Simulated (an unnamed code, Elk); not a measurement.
**How far do independent atoms describe Cu2Ni?**

Structure refinements treat a crystal as free atoms side by side. For a made-up structure of Cu2Ni (cell and positions from a PBE relaxation) the runs below show what the calculated density changes in F(hkl).

Method: DFT, PBE, all-electron APW+lo, Dirac cores, scalar-relativistic bands, static density, no spin, in Elk 11.2.3 (patched build).

The structure was built from a prototype and need not be the compound's stable phase.

### 1. Starting point

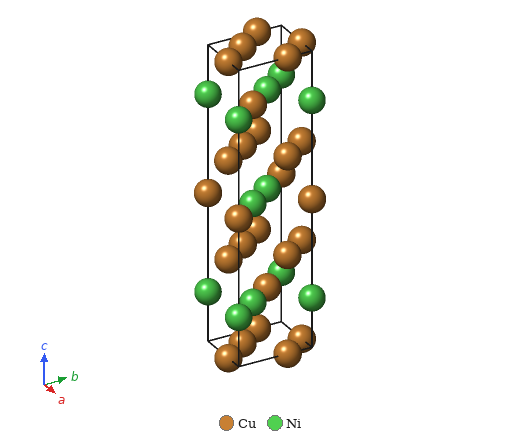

The starting structure, seen slightly off an axis (copper orange, nickel green). This picture shows the conventional cell, with its axes. Some periodic images of atoms are drawn too.

### 2. Ground state and structure factors

An all-electron density is needed, since X-rays see the cores too. Task 0 finds the density and task 195 Fourier-transforms it; tshift is off so that phases refer to the origin typed.

elk.in reads:

```
tasks
  0
  195

xctype
  20

spinpol
  .false.

rgkmax
  7.0

gmaxvr
  14.0

lmaxo
  7

lmaxapw
  8

swidth
  0.002

tshift
  .false.

ramdisk
  .false.

hmaxvr
  5.5

maxscl
  120

epspot
  1e-06

sppath
  './'

avec
  4.13365830153 2.38656873344 7.89358439998
  -4.13365830153 2.38656873344 7.89358439998
  0.00000000000 -4.77313746594 7.89358440027

atoms
  2
  'Cu.in'
  4
  0.3319156132 -0.0000000000 0.6680843868   0.000000 0.000000 0.000000
  0.5000000000 0.5000000000 0.5000000000   0.000000 0.000000 0.000000
  0.0000000000 0.6680843868 0.3319156132   0.000000 0.000000 0.000000
  0.6680843868 0.3319156132 0.0000000000   0.000000 0.000000 0.000000
  'Ni.in'
  2
  0.8332690319 0.8332690319 0.8332690319   0.000000 0.000000 0.000000
  0.1667309681 0.1667309681 0.1667309681   0.000000 0.000000 0.000000

ngridk
  6 6 6
```

The run is started by

```console
$ OMP_NUM_THREADS=4 elk
```

Numbers of over 12 decimals in the logs are rounded to 6 here.

The program printed:

```text
┌─────────────────────────┐
│ Elk code version 11.2.3 │
└─────────────────────────┘

All units are atomic (Hartree, Bohr, etc.)

┌─────────────────────────────────────────────────┐
│ Ground-state run starting from atomic densities │
└─────────────────────────────────────────────────┘

Lattice vectors :
   4.133658302       2.386568733       7.893584400
  -4.133658302       2.386568733       7.893584400
   0.000000000      -4.773137466       7.893584400

Reciprocal lattice vectors :
  0.7600029863      0.4387879287      0.2653287779
 -0.7600029863      0.4387879287      0.2653287779
  0.2228939664E-16 -0.8775758575      0.2653287780

Unit cell volume      :    467.2335583
Brillouin zone volume :   0.5308912620

Muffin-tin inner radius fraction :   0.1000000000E-01

Nuclei treated as point charges

Species : 1 (Cu)
 parameters loaded from : Cu.in
 name : copper
 nuclear charge    :   -29.00000000
 electronic charge :    29.00000000
 atomic mass :    115837.2717
 muffin-tin radius :    2.351418273
 number of radial points in muffin-tin :    993
 inner part over the whole radius :   0.9952816613E-02
 number on inner part of muffin-tin    :    701
 approximate nuclear radius :   0.7406004541E-04
 number of mesh points to nuclear radius :    336
 atomic positions (lattice), magnetic fields (Cartesian) :
  1 :   0.33191561  0.00000000  0.66808439    0.00000000  0.00000000  0.00000000
  2 :   0.50000000  0.50000000  0.50000000    0.00000000  0.00000000  0.00000000
  3 :   0.00000000  0.66808439  0.33191561    0.00000000  0.00000000  0.00000000
  4 :   0.66808439  0.33191561  0.00000000    0.00000000  0.00000000  0.00000000

Species : 2 (Ni)
 parameters loaded from : Ni.in
 name : nickel
 nuclear charge    :   -28.00000000
 electronic charge :    28.00000000
 atomic mass :    106991.5231
 muffin-tin radius :    2.361569219
 number of radial points in muffin-tin :    993
 inner part over the whole radius :   0.9991668881E-02
 number on inner part of muffin-tin    :    701
 approximate nuclear radius :   0.7325707712E-04
 number of mesh points to nuclear radius :    335
 atomic positions (lattice), magnetic fields (Cartesian) :
  1 :   0.83326903  0.83326903  0.83326903    0.00000000  0.00000000  0.00000000
  2 :   0.16673097  0.16673097  0.16673097    0.00000000  0.00000000  0.00000000

Total number of atoms per unit cell :    6
Total muffin-tin volume :    328.1771863
 ratio of muffin-tin to unit cell volume :   0.7023835949

Spin treatment :
 spin-unpolarised

Number of Bravais lattice symmetries :   12
Number of crystal symmetries         :    6
Crystal has no inversion symmetry
Complex Hermitian eigensolver will be used

k-point grid :      6     6     6
k-point offset :    0.000000000       0.000000000       0.000000000
k-point set is reduced with full crystal symmetry group
Total number of k-points :       44

Muffin-tin radius times maximum |G+k| :    7.000000000
 using average radius
Maximum |G+k| for APW functions       :    2.972649179
Maximum (1/2)|G+k|²                   :    4.418321571
Maximum |G| for potential and density :    14.00000000
Constant for pseudocharge density :    8
 order of it for each species :   15  15
 order of it for pair densities of each species (exact exchange by exxq0 0: 16) :   10  10
Radial integration step length :    1

G-vector grid sizes :     42    42    42
Number of G-vectors :    21665

Maximum angular momentum used for
 APW functions            :    8
 outer part of muffin-tin :    7
 inner part of muffin-tin :    2

Total nuclear charge    :   -172.0000000
Total core charge       :    72.00000000
Total valence charge    :    100.0000000
Total excess charge     :    0.000000000
Total electronic charge :    172.0000000

Effective Wigner radius, rₛ :   0.8655768989

Number of empty states         :     24
Total number of valence states :     75
Total number of core states    :     72

Third-order local-orbitals added for an l without core states : T
Total number of local-orbitals :    132

[...]
xc potential                :     -473.51016531654
 exchange                    :     -386.34059272251
 correlation                 :     -8.281421
 electron entropic           :    -0.24100699030749E-02
 total energy                :     -9659.1467618146

Density of states at Fermi energy :    178.2598636
 (states/Hartree/unit cell)

Estimated indirect band gap :   0.1219722354E-02
 from k-point 14 to k-point 5
Estimated direct band gap   :   0.3787899168E-02
 at k-point 8

Charges :
 core                        :    72.00000000
 valence                     :    100.0000000
 interstitial                :    5.535561750
 muffin-tins (core leakage)
  species : 1 (Cu)
[...]
species : 2 (Ni)
[...]
total in muffin-tins        :    166.4644382
 total calculated charge     :    171.9980003
 total charge                :    172.0000000
 error                       :   0.1999702741E-02

RMS change in Kohn-Sham potential (target) :    1.108024311     (  0.1000000000E-05)
Absolute change in total energy (target)   :    1.589731203     (  0.1000000000E-03)

[... loops 3 to 18 left out ...]

┌──────────────────┐
│ Loop number : 19 │
└──────────────────┘

Energies :
 Fermi                       :     0.245717
 sum of occupied eigenvalues :     -5538.1664220348
 electron kinetic            :      9823.6121995109
 core electron kinetic       :      8768.0082592002
 Coulomb                     :     -19087.598741252
 Coulomb potential           :     -14844.897431493
 nuclear-nuclear             :     -1667.5527876159
 electron-nuclear            :     -20059.535077707
 Hartree                     :      2639.4891240712
 Madelung                    :     -11665.150025505
 xc potential                :     -516.88119005282
 exchange                    :     -389.49138836345
 correlation                 :     -8.282110
 electron entropic           :    -0.15943455579481E-02
 total energy                :     -9661.7616346324

Density of states at Fermi energy :    118.3083399
 (states/Hartree/unit cell)

Estimated indirect band gap :   0.1924178799E-02
 from k-point 33 to k-point 28
Estimated direct band gap   :   0.3244149209E-02
 at k-point 28

Charges :
 core                        :    72.00000000
 valence                     :    100.0000000
 interstitial                :    4.625069048
 muffin-tins (core leakage)
  species : 1 (Cu)
[...]
species : 2 (Ni)
[...]
total in muffin-tins        :    167.3749310
 total calculated charge     :    171.9980290
 total charge                :    172.0000000
 error                       :   0.1971022040E-02

RMS change in Kohn-Sham potential (target) :   0.6157328656E-06 (  0.1000000000E-05)
Absolute change in total energy (target)   :   0.9230442629E-04 (  0.1000000000E-03)

Convergence targets achieved

┌──────────────────┐
│ Loop number : 20 │
└──────────────────┘

Energies :
 Fermi                       :     0.245718
 sum of occupied eigenvalues :     -5538.1663445987
 electron kinetic            :      9823.6122251522
 core electron kinetic       :      8768.0082867243
 Coulomb                     :     -19087.598717156
 Coulomb potential           :     -14844.897452099
 nuclear-nuclear             :     -1667.5527876159
 electron-nuclear            :     -20059.535009671
 Hartree                     :      2639.4890801310
 Madelung                    :     -11665.149991106
 xc potential                :     -516.88111765157
 exchange                    :     -389.49138572328
 correlation                 :     -8.282110
 electron entropic           :    -0.15943463045851E-02
 total energy                :     -9661.7615822155

Density of states at Fermi energy :    118.3083959
 (states/Hartree/unit cell)

Estimated indirect band gap :   0.1924179262E-02
 from k-point 33 to k-point 28
Estimated direct band gap   :   0.3244148720E-02
 at k-point 28

Charges :
 core                        :    72.00000000
 valence                     :    100.0000000
 interstitial                :    4.625069125
 muffin-tins (core leakage)
  species : 1 (Cu)
[...]
atom 4                    :    28.22061297     (  0.2085115919E-03)
  species : 2 (Ni)
   atom 1                    :    27.24576533     (  0.3438488045E-03)
   atom 2                    :    27.24576533     (  0.3438488045E-03)
 total in muffin-tins        :    167.3749309
 total calculated charge     :    171.9980290
 total charge                :    172.0000000
 error                       :   0.1971022622E-02

┌──────────────────────────────┐
│ Self-consistent loop stopped │
└──────────────────────────────┘

Warning : core states of species 1 leak from the muffin-tin :   0.2085115919E-03

Warning : core states of species 2 leak from the muffin-tin :   0.3438488045E-03

Wrote STATE.OUT
```

Wall time 81 s (4 threads of Intel Xeon Platinum 8375C at 2.90GHz (Ice Lake), shared host); peak memory 0.2 GiB.

SFACRHO.OUT:

```text

h k l indices transformed by vhmat matrix:
   1.000000000       0.000000000       0.000000000    
   0.000000000       1.000000000       0.000000000    
   0.000000000       0.000000000       1.000000000    

      h      k      l  multipl.   |H|            Re(F)            Im(F)           |F|

      0      0      0      1   0.0000000       172.00000      0.63973092E-17   172.00000    
     -1     -1     -1      2  0.79598633       1.9905243      0.22289328E-14   1.9905243    
      0     -1      0      6  0.91680900     -0.61581524      0.42147093E-13  0.61581524    
      0     -1     -1      6   1.0255422       1.3617947     -0.90778355E-13   1.3617947    
     -2     -1     -1      6   1.3771453       1.4601601     -0.28530340E-12   1.4601601    
      0      1     -1      3   1.5200060       31.136281       57.524113       65.410180    
      1      0     -1      3   1.5200060       31.136281      -57.524113       65.410180    
      2      1      2      6   1.5906362     -0.62825075      0.55115430E-13  0.62825075    
     -2     -2     -2      2   1.5919727       128.29408      0.59763261E-13   128.29408    
      0     -2     -1      6   1.7158125      -92.699344       54.705811       107.63779    
     -2      0     -1      6   1.7158125      -92.699344      -54.705811       107.63779    
      1     -1     -1      6   1.7750935      -1.6766373     -0.19452505E-13   1.6766373    
      2      0      0      6   1.8336180      0.36015600      0.12644128E-12  0.36015600    
     -2      0     -2      6   2.0510844      0.45928030      0.36959759E-12  0.45928030    
     -2     -2     -3      6   2.0541928     -0.79274902      0.97262523E-14  0.79274902    
     -1     -3     -1      6   2.2001231      -1.4913908     -0.23667214E-12   1.4913908    
     -2     -3     -1      6   2.2010895       25.908290      -48.297896       54.808086    
      3      1      2      6   2.2010895       25.908290       48.297896       54.808086
```

Elk indexes on the primitive cell of elk.in and gives |H| = 4π sin θ/λ in inverse bohr. Below, one row stands for each form hkl of the conventional cell (m members, Friedel mates merged), F is for one primitive cell and the density is static (no thermal factor). Free-atom factors are Waasmaier and Kirfel's, and R is Σm||F|−|F'||/Σm|F|.

```csv
hkl,m,sin θ/λ (Å⁻¹),"abs F, DFT",neutral atoms,diff.,abs of complex diff.
003,2,0.120,1.990,2.677,-0.687,0.687
101,6,0.138,0.616,0.997,-0.381,0.381
012,6,0.154,1.362,1.756,-0.394,0.394
104,6,0.207,1.460,1.801,-0.341,0.341
110,6,0.229,65.410,66.154,-0.744,0.897
015,6,0.239,0.628,0.907,-0.279,0.279
006,2,0.239,128.294,129.881,-1.587,1.587
113,12,0.258,107.638,108.993,-1.356,1.376
021,6,0.267,1.677,1.919,-0.242,0.242
202,6,0.276,0.360,0.572,-0.212,0.212
024,6,0.308,0.459,0.605,-0.146,0.146
107,6,0.309,0.793,0.941,-0.148,0.148
205,6,0.331,1.491,1.612,-0.121,0.121
116,12,0.331,54.808,55.272,-0.464,0.494
```

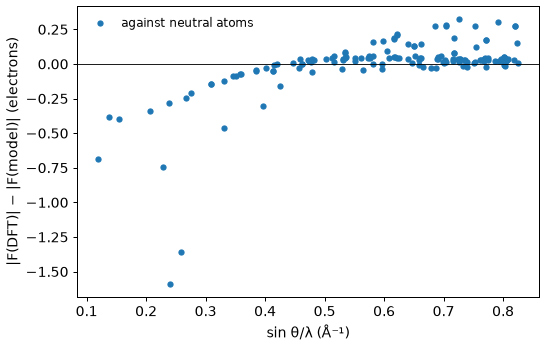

Difference between the calculated structure factors and the independent-atom ones.

### 3. The highest occupied states alone

An energy window below the Fermi level keeps the highest occupied states, to see at which angles they scatter; shallow core shells can lie inside it and anion s states outside. No new self-consistency is needed.

Changes to elk.in since step 2:

```diff
@@ -1,3 +1,2 @@
 tasks
-  0
   195
@@ -40,2 +39,5 @@
 
+wsfac
+  -0.121780 0.545720
+
 sppath
```

The run is started by

```console
$ OMP_NUM_THREADS=4 elk
```

The program printed:

```text
┌─────────────────────────────────┐
│ Elk code version 11.2.3 started │
└─────────────────────────────────┘

Info(readinput): the functional depends on the density's gradient
 muffin-tin radial points multiplied by    2.00000
 (not where nrmtscf is given)

┌────────────────────┐
│ Current task : 195 │
└────────────────────┘
Info(checkmt): changed muffin-tin radius of species 1 (Cu) from   2.4000 to   2.3514
Info(checkmt): changed muffin-tin radius of species 2 (Ni) from   2.4000 to   2.3616

Info(sfacrho): density structure factors written to SFACRHO.OUT

 Energy window :  -0.1217800000      0.5457200000

┌──────────────────┐
│ Elk code stopped │
└──────────────────┘
```

It took 11 s on 4 threads; peak memory 0.2 GiB; 17 s of CPU time.

States within 10 eV below the Fermi level hold 64.00 electrons; any levels below the window count with the cores. Their amplitudes can exceed the total, where window and core parts have opposite phase:

```csv
hkl,sin θ/λ (Å⁻¹),"abs F, window","abs F, all"
003,0.120,1.887,1.990
101,0.138,0.802,0.616
012,0.154,1.040,1.362
104,0.207,1.027,1.460
110,0.229,17.352,65.410
015,0.239,0.760,0.628
006,0.239,33.089,128.294
113,0.258,26.735,107.638
021,0.267,0.995,1.677
202,0.276,0.645,0.360
```

### 4. Another functional

The difference from free atoms is small, so it is set against the change that LDA (Perdew-Wang) makes.

Changes to elk.in since step 3:

```diff
@@ -1,2 +1,3 @@
 tasks
+  0
   195
@@ -4,3 +5,3 @@
 xctype
-  20
+  3
 
@@ -39,5 +40,2 @@
 
-wsfac
-  -0.121780 0.545720
-
 sppath
```

The run is started by

```console
$ OMP_NUM_THREADS=4 elk
```

The program printed:

```text
┌─────────────────────────┐
│ Elk code version 11.2.3 │
└─────────────────────────┘

All units are atomic (Hartree, Bohr, etc.)

┌─────────────────────────────────────────────────┐
│ Ground-state run starting from atomic densities │
└─────────────────────────────────────────────────┘

Lattice vectors :
   4.133658302       2.386568733       7.893584400
  -4.133658302       2.386568733       7.893584400
   0.000000000      -4.773137466       7.893584400

Reciprocal lattice vectors :
  0.7600029863      0.4387879287      0.2653287779
[...]
species : 2 (Ni)
   atom 1                    :    27.25329375     (  0.3573003689E-03)
   atom 2                    :    27.25329375     (  0.3573003689E-03)
 total in muffin-tins        :    167.4227982
 total calculated charge     :    171.9979534
 total charge                :    172.0000000
 error                       :   0.2046565525E-02

┌──────────────────────────────┐
│ Self-consistent loop stopped │
└──────────────────────────────┘

Warning : core states of species 1 leak from the muffin-tin :   0.2150590188E-03

Warning : core states of species 2 leak from the muffin-tin :   0.3573003689E-03

Wrote STATE.OUT
[key lines of the parts left out:]
total energy                :     -9646.6852944596
```

Run time: 60 s. Hardware: 4 threads; peak memory 0.2 GiB.

Against the first run R = 0.05 %; the largest change is -0.094 at 300.

### 5. Basis size

A smaller basis shows how fast F responds to it; the change is likely larger than the basis error of the first run, but doesn't show convergence.

Changes to elk.in since step 4:

```diff
@@ -5,3 +5,3 @@
 xctype
-  3
+  20
 
@@ -11,3 +11,3 @@
 rgkmax
-  7.0
+  5.5
```

The run is started by

```console
$ OMP_NUM_THREADS=4 elk
```

The program printed:

```text
┌─────────────────────────┐
│ Elk code version 11.2.3 │
└─────────────────────────┘

All units are atomic (Hartree, Bohr, etc.)

┌─────────────────────────────────────────────────┐
│ Ground-state run starting from atomic densities │
└─────────────────────────────────────────────────┘

Lattice vectors :
   4.133658302       2.386568733       7.893584400
  -4.133658302       2.386568733       7.893584400
   0.000000000      -4.773137466       7.893584400

Reciprocal lattice vectors :
  0.7600029863      0.4387879287      0.2653287779
[...]
species : 2 (Ni)
   atom 1                    :    27.20728145     (  0.3435662828E-03)
   atom 2                    :    27.20728145     (  0.3435662828E-03)
 total in muffin-tins        :    167.1639408
 total calculated charge     :    171.9987338
 total charge                :    172.0000000
 error                       :   0.1266232855E-02

┌──────────────────────────────┐
│ Self-consistent loop stopped │
└──────────────────────────────┘

Warning : core states of species 1 leak from the muffin-tin :   0.2087083019E-03

Warning : core states of species 2 leak from the muffin-tin :   0.3435662828E-03

Wrote STATE.OUT
[key lines of the parts left out:]
total energy                :     -9661.5316209455
```

Elapsed: 68 s, on 4 threads; peak memory 0.2 GiB; 3.9 min of CPU time.

Against the first run R = 0.04 %; the largest change is +0.158 at 300.

### 6. Settings against the effect

```csv
run,R against the first run (%),"R against neutral atoms, low angle (%)",wall time
"PBE, rgkmax 7",0.00,1.84,81 s
LDA (Perdew-Wang),0.05,1.87,60 s
rgkmax 5.5,0.04,1.87,68 s
```

### 7. Summary of results

| Quantity | Value |
| --- | --- |
| R against neutral atoms, sin θ/λ < 0.3 Å⁻¹ | 1.84 % |
| R against neutral atoms, 0.3 to 0.82 Å⁻¹ | 0.53 % |

**Reading.** Independent neutral atoms miss the calculated amplitudes by R = 1.84 % below 0.3 Å⁻¹ and 0.53 % from there to 0.82 Å⁻¹; by shells, 47.66 % below 0.15 Å⁻¹ (2 forms), 1.66 % 0.15 to 0.3 (8 forms), 0.69 % 0.3 to 0.45 (18 forms), 0.50 % above 0.45 (116 forms). Bonding, aspherical density and the tables' own atoms all enter these figures, and the runs don't part them. The largest change of an amplitude is -1.59 electrons, at 006. R counts amplitudes alone; phases shift too. Weak lines can change much in proportion: 101 goes from 1.00 to 0.62. The window's part falls from 64.0 electrons at the origin to at most 13.65 between 0.45 and 0.82 Å⁻¹, where compact states inside the window still scatter. Below 0.3 Å⁻¹ the changes that finished (LDA (Perdew-Wang) and rgkmax 5.5) move F by R = 0.04 % at most, against the 1.84 % that separates it from free atoms. The k-mesh has no finished test. These runs have no spin, though d or f shells may be open. Part of the difference isn't bonding: the tables are fits to free atoms and ions calculated by other methods than this functional. Thermal motion, anomalous dispersion and extinction are left out.

[Logs are printed without paths, hosts, clocks, repeated set-up lines and the standing remarks that a program may print on its own settings, such as how far it seeks lower states.]

[Hosts, paths, dates, database ids (printed as entryN), source tags and the programs' standing remarks are cut or masked in the printed files.]
